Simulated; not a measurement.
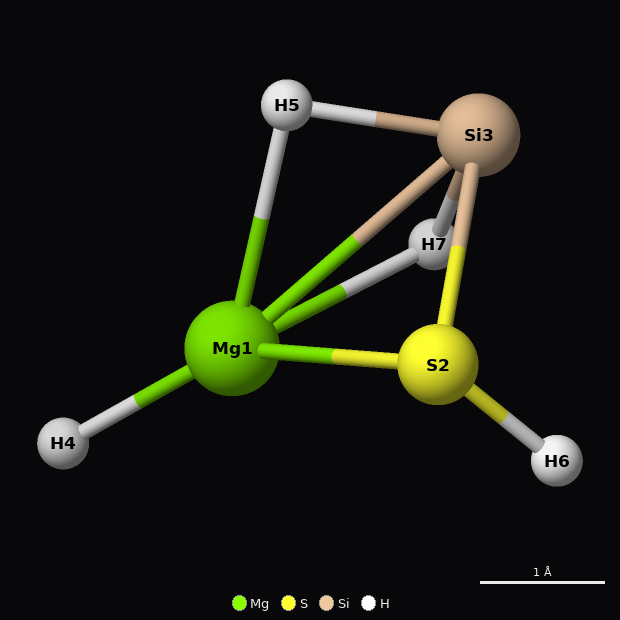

The view is orthographic, and the bar gives the scale. The geometry was computed by an optimisation with PBE0-D4/def2-TZVP. No frequency run is at hand to confirm it as a minimum.

Reconstruct the coordinates (Å) as seen: x to the right, y up, z towards the viewer, origin at the mean of the atomic positions.

```xyz
7
H4MgSSi
Mg  -1.00  -0.39  -0.39
S    0.66  -0.52   1.45
Si   0.99   1.33   0.05
H   -2.36  -1.16  -1.04
H   -0.56   1.57   0.21
H    1.62  -1.30   0.93
H    0.63   0.45  -1.22
```

Cost: the PBE0-D4/def2-TZVP run behind this (7 atoms in its input) took 9 s (wall time) on 2 threads of Intel Xeon 6975P-C. The host was shared with other jobs. The program was a development build.
